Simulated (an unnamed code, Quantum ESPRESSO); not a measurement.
# LiTi in the B2 ordering: electron–phonon coupling with Quantum ESPRESSO, part 2 of 6

Each step names its level of theory.

So far. Step 2 (Relaxing cell and atoms): The largest force is now zero by symmetry and the largest stress component 0.0039 GPa. Step 3 (Ground state with pw.x): With these potentials, mesh and smearing the cell is at 0.30 GPa. The relaxed cell has a = 3.089 Å (conventional setting).

The structure was built from a prototype and need not be the compound's stable phase.

## (4) Phonons and couplings with ph.x: Methfessel–Paxton smearing of 0.2 eV

Level of this step: DFT LDA, scalar-relativistic, plane waves, GBRV ultrasoft pseudopotentials (Quantum ESPRESSO).

ph.x gives each mode's frequency and linewidth; λ of a mode follows from Gaussian double-delta sums over the k mesh, here at four widths.

The input, ph.in:

```
phonons and couplings
 &inputph
    prefix='x',
    outdir='./tmp',
    tr2_ph=1.0d-15,
    fildyn='x.dyn',
    fildvscf='dvscf',
    ldisp=.true.,
    nq1=2,
    nq2=2,
    nq3=2,
    electron_phonon='simple',
    el_ph_ngauss=0,
    el_ph_sigma=0.00734986,
    el_ph_nsigma=4,
    alpha_mix(1)=0.5,
    amass(1)=6.94,
    amass(2)=47.867,
 /
```

Run with:

```console
$ OMP_NUM_THREADS=1 mpirun -n 4 ph.x -nk 4 -in ph.in > ph.x.log
```

Output:

```text
[banner, memory and clock lines left out]
Program PHONON v.7.5

     ./tmp/x.save/

     IMPORTANT: XC functional enforced from input :
     Exchange-correlation= PZ
                           (   1   1   0   0   0   0   0)
     Any further DFT definition will be discarded
     Please, verify this is what you really want

     G-vector sticks info

     Check: negative core charge=   -0.000004

     negative rho (up, down):  3.868E-04 0.000E+00
     Reading collected, re-writing distributed wavefunctions in ./tmp/

     Dynamical matrices for ( 2, 2, 2)  uniform grid of q-points
     (   4 q-points):
       N         xq(1)         xq(2)         xq(3)
       1   0.000000000   0.000000000   0.000000000
       2   0.000000000   0.000000000  -0.500000000
       3   0.000000000  -0.500000000  -0.500000000
       4  -0.500000000  -0.500000000  -0.500000000

     Number and degeneracy of irreps per q-point
       N         xq(1)         xq(2)         xq(3)   N irreps
       1   0.000000000   0.000000000   0.000000000       2
        3   3
       2   0.000000000   0.000000000  -0.500000000       4
        1   2   1   2
       3   0.000000000  -0.500000000  -0.500000000       4
        1   1   2   2
       4  -0.500000000  -0.500000000  -0.500000000       2
        3   3

     Saving dvscf to file. Distribute only q points, not irreducible representations.

     Calculation of q =    0.0000000   0.0000000   0.0000000

     phonons and couplings

     bravais-lattice index     =            1
     lattice parameter (alat)  =       5.8373  a.u.
     unit-cell volume          =     198.8960 (a.u.)^3
     number of atoms/cell      =            2
     number of atomic types    =            2
     kinetic-energy cut-off    =      52.0000  Ry
     charge density cut-off    =     416.0000  Ry
     convergence threshold     =      1.0E-15
     beta                      =       0.5000
     number of iterations used =            4
     Exchange-correlation= PZ
                           (   1   1   0   0   0   0   0)

     celldm(1)=    5.83726  celldm(2)=    0.00000  celldm(3)=    0.00000
     celldm(4)=    0.00000  celldm(5)=    0.00000  celldm(6)=    0.00000

     crystal axes: (cart. coord. in units of alat)
               a(1) = (  1.0000  0.0000  0.0000 )
               a(2) = (  0.0000  1.0000  0.0000 )
               a(3) = (  0.0000  0.0000  1.0000 )

     reciprocal axes: (cart. coord. in units 2 pi/alat)
               b(1) = (  1.0000  0.0000  0.0000 )
               b(2) = (  0.0000  1.0000  0.0000 )
               b(3) = (  0.0000  0.0000  1.0000 )

     Atoms inside the unit cell:

     Cartesian axes

     site n.  atom      mass           positions (alat units)
        1  Li      6.9400   tau(    1) = (    0.00000    0.00000    0.00000  )
        2  Ti     47.8670   tau(    2) = (    0.50000    0.50000    0.50000  )

     Computing dynamical matrix for
                    q = (   0.0000000   0.0000000   0.0000000 )

     49 Sym.Ops. (with q -> -q+G )

     G cutoff =  359.0467  (  28425 G-vectors)     FFT grid: ( 40, 40, 40)
     G cutoff =  179.5234  (  10059 G-vectors)  smooth grid: ( 27, 27, 27)

     number of k points=    20  Methfessel-Paxton smearing, width (Ry)=  0.0147

     PseudoPot. # 1 for Li read from file:
     ./pseudo/Li.upf
     Pseudo is Ultrasoft, Zval =  3.0
     Using radial grid of  751 points,  5 beta functions with:
                l(1) =   0
                l(2) =   0
                l(3) =   0
                l(4) =   1
                l(5) =   1
     Q(r) pseudized with 10 coefficients,  rinner =    1.150   1.150   1.150

     PseudoPot. # 2 for Ti read from file:
     ./pseudo/Ti.upf
     Pseudo is Ultrasoft + core correction, Zval = 12.0
     Using radial grid of  851 points,  6 beta functions with:
                l(1) =   0
                l(2) =   0
                l(3) =   1
                l(4) =   1
                l(5) =   2
                l(6) =   2
     Q(r) pseudized with  6 coefficients,  rinner =    1.000   1.000   1.000
                                                       1.000   1.000

     Mode symmetry, O_h (m-3m)  point group:

     Atomic displacements:
     There are    2 irreducible representations

     Representation     1      3 modes -  To be done

     Representation     2      3 modes -  To be done

     Alpha used in Ewald sum =   2.8000

     negative rho (up, down):  3.868E-04 0.000E+00

     Representation #   1 modes #   1   2   3

     Self-consistent Calculation

     Pert. #  1: Fermi energy shift (Ry) =     0.0000E+00     0.0000E+00
     Pert. #  2: Fermi energy shift (Ry) =     0.0000E+00     0.0000E+00
     Pert. #  3: Fermi energy shift (Ry) =     0.0000E+00     0.0000E+00

      thresh= 1.000E-02 alpha_mix =  0.500 |ddv_scf|^2 =  2.950E-06

     Pert. #  1: Fermi energy shift (Ry) =     0.0000E+00     0.0000E+00
     Pert. #  2: Fermi energy shift (Ry) =     0.0000E+00     0.0000E+00
     Pert. #  3: Fermi energy shift (Ry) =     0.0000E+00     0.0000E+00

      thresh= 1.718E-04 alpha_mix =  0.500 |ddv_scf|^2 =  1.785E-08

     Pert. #  1: Fermi energy shift (Ry) =     0.0000E+00     0.0000E+00
     Pert. #  2: Fermi energy shift (Ry) =     0.0000E+00     0.0000E+00
     Pert. #  3: Fermi energy shift (Ry) =     0.0000E+00     0.0000E+00

      thresh= 1.336E-05 alpha_mix =  0.500 |ddv_scf|^2 =  1.607E-09

     Pert. #  1: Fermi energy shift (Ry) =     0.0000E+00     0.0000E+00
     Pert. #  2: Fermi energy shift (Ry) =     0.0000E+00     0.0000E+00
     Pert. #  3: Fermi energy shift (Ry) =     0.0000E+00     0.0000E+00

      thresh= 4.009E-06 alpha_mix =  0.500 |ddv_scf|^2 =  3.386E-12

     Pert. #  1: Fermi energy shift (Ry) =     0.0000E+00     0.0000E+00
     Pert. #  2: Fermi energy shift (Ry) =     0.0000E+00     0.0000E+00
     Pert. #  3: Fermi energy shift (Ry) =     0.0000E+00     0.0000E+00

      thresh= 1.840E-07 alpha_mix =  0.500 |ddv_scf|^2 =  5.790E-14

     Pert. #  1: Fermi energy shift (Ry) =     0.0000E+00     0.0000E+00
[...]
thresh= 2.406E-08 alpha_mix =  0.500 |ddv_scf|^2 =  9.550E-16

     End of self-consistent calculation

     Convergence has been achieved

     Representation #   2 modes #   4   5   6

     Self-consistent Calculation

[...]
thresh= 1.000E-02 alpha_mix =  0.500 |ddv_scf|^2 =  1.414E-07

[...]
thresh= 3.760E-05 alpha_mix =  0.500 |ddv_scf|^2 =  1.289E-08

[...]
thresh= 1.136E-05 alpha_mix =  0.500 |ddv_scf|^2 =  6.702E-10

[...]
Pert. #  2: Fermi energy shift (Ry) =     0.0000E+00     0.0000E+00
[...]
k = 0.0000-0.5000-0.5000 (  1260 PWs)   bands (ev):

[...]
k = 0.1667 0.1667 0.1667 (  1274 PWs)   bands (ev):

[...]
k = 0.1667 0.1667 0.3333 (  1265 PWs)   bands (ev):

[...]
k = 0.1667 0.1667-0.5000 (  1250 PWs)   bands (ev):

[...]
k = 0.1667 0.3333 0.3333 (  1245 PWs)   bands (ev):

[...]
k =-0.3333-0.1667-0.1667 (  1265 PWs)   bands (ev):

[...]
k = 0.1667 0.3333-0.5000 (  1254 PWs)   bands (ev):

[...]
k =-0.3333-0.1667-1.0000 (  1263 PWs)   bands (ev):

[...]
k = 0.1667-0.5000-0.5000 (  1256 PWs)   bands (ev):

[...]
k =-0.3333-1.0000-1.0000 (  1246 PWs)   bands (ev):

[...]
k = 0.3333 0.3333 0.3333 (  1253 PWs)   bands (ev):

[...]
20.3934

          k =-0.1667-0.1667-0.1667 (  1274 PWs)   bands (ev):

[...]
24.9935

          k = 0.3333 0.3333-0.5000 (  1266 PWs)   bands (ev):

[...]
20.4279

          k =-0.1667-0.1667-1.0000 (  1269 PWs)   bands (ev):

[...]
25.2910

          k = 0.3333-0.5000-0.5000 (  1268 PWs)   bands (ev):

   -47.6383 -35.0962 -24.3127 -24.3127 -24.2575   7.1337   7.4284   7.4284
    10.4149  11.6863  13.1472  13.1472  14.9444  17.3935  18.9167  18.9167
    19.4200

          k =-0.1667-1.0000-1.0000 (  1273 PWs)   bands (ev):

   -47.6900 -35.1150 -24.1978 -24.1412 -24.1412   3.9308   7.9430   7.9629
    10.4719  10.4719  10.9030  14.8422  17.1133  17.1133  21.3244  23.3911
    27.9222

          k =-0.5000-0.5000-0.5000 (  1328 PWs)   bands (ev):

   -47.6333 -35.0942 -24.3062 -24.3062 -24.3062   7.1154   7.1154   7.1154
    11.7010  11.7010  14.4334  14.4334  14.4334  17.2500  17.2500  17.2500
    19.1597

          k =-1.0000-1.0000-1.0000 (  1237 PWs)   bands (ev):

   -47.6953 -35.1162 -24.1458 -24.1458 -24.1458   3.5459   7.8415   7.8415
    10.8747  10.8747  10.8747  16.2960  16.2960  16.2960  21.6803  21.6803
    28.2063

     the Fermi energy is     8.4127 ev

     Writing config to output data dir ./tmp/_ph0/x.q_4/x.save/ :
     XML data file

     phonons and couplings

     bravais-lattice index     =            1
     lattice parameter (alat)  =       5.8373  a.u.
     unit-cell volume          =     198.8960 (a.u.)^3
     number of atoms/cell      =            2
     number of atomic types    =            2
     kinetic-energy cut-off    =      52.0000  Ry
     charge density cut-off    =     416.0000  Ry
     convergence threshold     =      1.0E-15
     beta                      =       0.5000
     number of iterations used =            4
     Exchange-correlation= PZ
                           (   1   1   0   0   0   0   0)

     celldm(1)=    5.83726  celldm(2)=    0.00000  celldm(3)=    0.00000
     celldm(4)=    0.00000  celldm(5)=    0.00000  celldm(6)=    0.00000

     crystal axes: (cart. coord. in units of alat)
               a(1) = (  1.0000  0.0000  0.0000 )
               a(2) = (  0.0000  1.0000  0.0000 )
               a(3) = (  0.0000  0.0000  1.0000 )

     reciprocal axes: (cart. coord. in units 2 pi/alat)
               b(1) = (  1.0000  0.0000  0.0000 )
               b(2) = (  0.0000  1.0000  0.0000 )
               b(3) = (  0.0000  0.0000  1.0000 )

     Atoms inside the unit cell:

     Cartesian axes

     site n.  atom      mass           positions (alat units)
        1  Li      6.9400   tau(    1) = (    0.00000    0.00000    0.00000  )
        2  Ti     47.8670   tau(    2) = (    0.50000    0.50000    0.50000  )

     Computing dynamical matrix for
                    q = (  -0.5000000  -0.5000000  -0.5000000 )

     49 Sym.Ops. (with q -> -q+G )

     G cutoff =  359.0467  (  28425 G-vectors)     FFT grid: ( 40, 40, 40)
     G cutoff =  179.5234  (  10059 G-vectors)  smooth grid: ( 27, 27, 27)

     number of k points=    40  Methfessel-Paxton smearing, width (Ry)=  0.0147

     PseudoPot. # 1 for Li read from file:
     ./pseudo/Li.upf
     Pseudo is Ultrasoft, Zval =  3.0
     Using radial grid of  751 points,  5 beta functions with:
[...]
l(4) =   1
                l(5) =   1
     Q(r) pseudized with 10 coefficients,  rinner =    1.150   1.150   1.150

     PseudoPot. # 2 for Ti read from file:
     ./pseudo/Ti.upf
     Pseudo is Ultrasoft + core correction, Zval = 12.0
     Using radial grid of  851 points,  6 beta functions with:
                l(1) =   0
                l(2) =   0
                l(3) =   1
                l(4) =   1
                l(5) =   2
                l(6) =   2
     Q(r) pseudized with  6 coefficients,  rinner =    1.000   1.000   1.000
                                                       1.000   1.000

     Mode symmetry, O_h (m-3m)  point group:

     Atomic displacements:
     There are    2 irreducible representations

     Representation     1      3 modes -  To be done

     Representation     2      3 modes -  To be done

     Alpha used in Ewald sum =   2.8000

     negative rho (up, down):  3.868E-04 0.000E+00

     Representation #   1 modes #   1   2   3

     Self-consistent Calculation

[...]
thresh= 1.508E-08 alpha_mix =  0.500 |ddv_scf|^2 =  1.373E-17

     End of self-consistent calculation

     Convergence has been achieved

     Representation #   2 modes #   4   5   6

     Self-consistent Calculation

      thresh= 1.000E-02 alpha_mix =  0.500 |ddv_scf|^2 =  4.032E-07

      thresh= 6.350E-05 alpha_mix =  0.500 |ddv_scf|^2 =  1.556E-08

      thresh= 1.247E-05 alpha_mix =  0.500 |ddv_scf|^2 =  2.508E-09

      thresh= 5.008E-06 alpha_mix =  0.500 |ddv_scf|^2 =  2.021E-11

      thresh= 4.496E-07 alpha_mix =  0.500 |ddv_scf|^2 =  5.118E-14

      thresh= 2.262E-08 alpha_mix =  0.500 |ddv_scf|^2 =  9.287E-15

      thresh= 9.637E-09 alpha_mix =  0.500 |ddv_scf|^2 =  9.046E-18

     End of self-consistent calculation

     Convergence has been achieved

     Number of q in the star =    1
     List of q in the star:
          1  -0.500000000  -0.500000000  -0.500000000

     Diagonalizing the dynamical matrix

     q = (   -0.500000000  -0.500000000  -0.500000000 )

 **************************************************************************
     freq (    1) =       6.461816 [THz] =     215.542973 [cm-1]
     freq (    2) =       6.461816 [THz] =     215.542973 [cm-1]
     freq (    3) =       6.461816 [THz] =     215.542973 [cm-1]
     freq (    4) =      11.836182 [THz] =     394.812532 [cm-1]
     freq (    5) =      11.836182 [THz] =     394.812532 [cm-1]
     freq (    6) =      11.836182 [THz] =     394.812532 [cm-1]
 **************************************************************************

     Mode symmetry, O_h (m-3m)  point group:

     freq (   1-   3) =        215.5  [cm-1]   --> T_2g G_25' G_5+
     freq (   4-   6) =        394.8  [cm-1]   --> T_1u G_15  G_4-

     Gaussian Broadening:   0.007 Ry, ngauss=   0
     DOS = 32.714021 states/spin/Ry/Unit Cell at Ef=  8.420046 eV
     double delta at Ef =**********
[...]
Gaussian Broadening:   0.015 Ry, ngauss=   0
     DOS = 22.207446 states/spin/Ry/Unit Cell at Ef=  8.418776 eV
     double delta at Ef =**********
[...]
Gaussian Broadening:   0.022 Ry, ngauss=   0
     DOS = 19.704534 states/spin/Ry/Unit Cell at Ef=  8.432847 eV
     double delta at Ef =949.898685
[...]
lambda(    5)=  0.0709   gamma=  186.88 GHz
     lambda(    6)=  0.0709   gamma=  186.88 GHz

     Gaussian Broadening:   0.029 Ry, ngauss=   0
     DOS = 18.356844 states/spin/Ry/Unit Cell at Ef=  8.453694 eV
     double delta at Ef =745.276138
     lambda(    1)=  0.0455   gamma=   33.28 GHz
     lambda(    2)=  0.0455   gamma=   33.28 GHz
     lambda(    3)=  0.0455   gamma=   33.28 GHz
     lambda(    4)=  0.0549   gamma=  134.90 GHz
     lambda(    5)=  0.0549   gamma=  134.90 GHz
     lambda(    6)=  0.0549   gamma=  134.90 GHz
```

This step gave:

- highest frequency, solved or plainly interpolated: 439.7 cm⁻¹
- omega log against width: 3.854, 4.056, 4.221, 4.331 meV, at widths 0.1 to 0.4 eV

As ph.x prints them, no sum rule imposed; at the zone centre the sum is no linewidth. Double-delta sums:

```tsv
q1	q2	q3	star	mode	omega (meV)	lambda_q, sigma 0.1 eV	lambda_q, sigma 0.2 eV	lambda_q, sigma 0.3 eV	lambda_q, sigma 0.4 eV	half width at sigma 0.2 (meV)
0	0	0	1	1	-1.079	0	0	0	0	1.24e-4
0	0	0	1	2	-1.079	0	0	0	0	1.24e-4
0	0	0	1	3	-1.079	0	0	0	0	1.24e-4
0	0	0	1	4	54.52	0	0.0027	0.0082	0.0107	0.04181
0	0	0	1	5	54.52	0	0.0027	0.0082	0.0107	0.04181
0	0	0	1	6	54.52	0	0.0027	0.0082	0.0107	0.04181
0	0	-0.5	3	1	7.485	2.229	1.33	1.252	1.225	0.3821
0	0	-0.5	3	2	18.7	0.0813	0.0615	0.0678	0.0743	0.1103
0	0	-0.5	3	3	18.7	0.0813	0.0615	0.0678	0.0743	0.1103
0	0	-0.5	3	4	50.24	0.0053	0.0074	0.0113	0.0119	0.09578
0	0	-0.5	3	5	50.24	0.0053	0.0074	0.0113	0.0119	0.09578
0	0	-0.5	3	6	50.94	0.0451	0.0289	0.0305	0.0305	0.3839
0	-0.5	-0.5	3	1	3.375	10.85	4.86	3.739	3.279	0.2838
0	-0.5	-0.5	3	2	3.375	10.85	4.86	3.739	3.279	0.2838
0	-0.5	-0.5	3	3	11.64	0.0025	0.0506	0.0743	0.1224	0.03519
0	-0.5	-0.5	3	4	49.76	0.0407	0.0477	0.0569	0.0553	0.6059
0	-0.5	-0.5	3	5	49.76	0.0407	0.0477	0.0569	0.0553	0.6059
0	-0.5	-0.5	3	6	54.13	0	0.001	0.0025	0.0035	0.0153
-0.5	-0.5	-0.5	1	1	26.72	0.1028	0.054	0.0464	0.0455	0.1977
-0.5	-0.5	-0.5	1	2	26.72	0.1028	0.054	0.0464	0.0455	0.1977
-0.5	-0.5	-0.5	1	3	26.72	0.1028	0.054	0.0464	0.0455	0.1977
-0.5	-0.5	-0.5	1	4	48.95	0.2315	0.1108	0.0709	0.0549	1.362
-0.5	-0.5	-0.5	1	5	48.95	0.2315	0.1108	0.0709	0.0549	1.362
-0.5	-0.5	-0.5	1	6	48.95	0.2315	0.1108	0.0709	0.0549	1.362
```

Mean over the q mesh without its centre; few wavevectors enter, so none of the widths can be taken as converged. Coupling constant λ, lambda against Gaussian width:

```tsv
Gaussian width (eV)	coupling constant λ, lambda
0.100	10.5
0.200	4.94
0.300	3.95
0.400	3.57
```

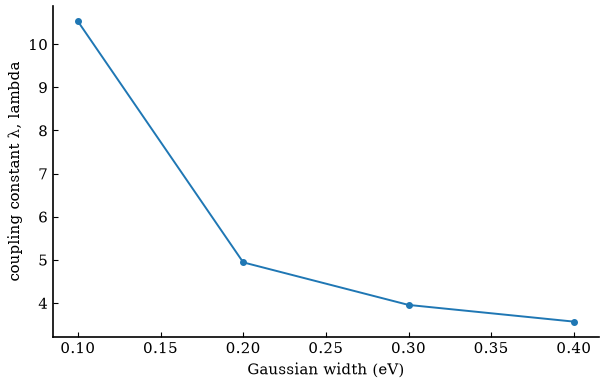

Coupling constant λ, lambda, plotted against Gaussian width.

λ runs from 10.5 at 0.1 eV to 3.57 at 0.4 eV.

(Part 2 of 6 ends here.)

[Logs are printed without paths, hosts, clocks, repeated set-up lines and the standing remarks that a program may print on its own settings, such as how far it seeks lower states.]

[Hosts, paths, dates, database ids (printed as entryN), source tags and the programs' standing remarks are cut or masked in the printed files.]
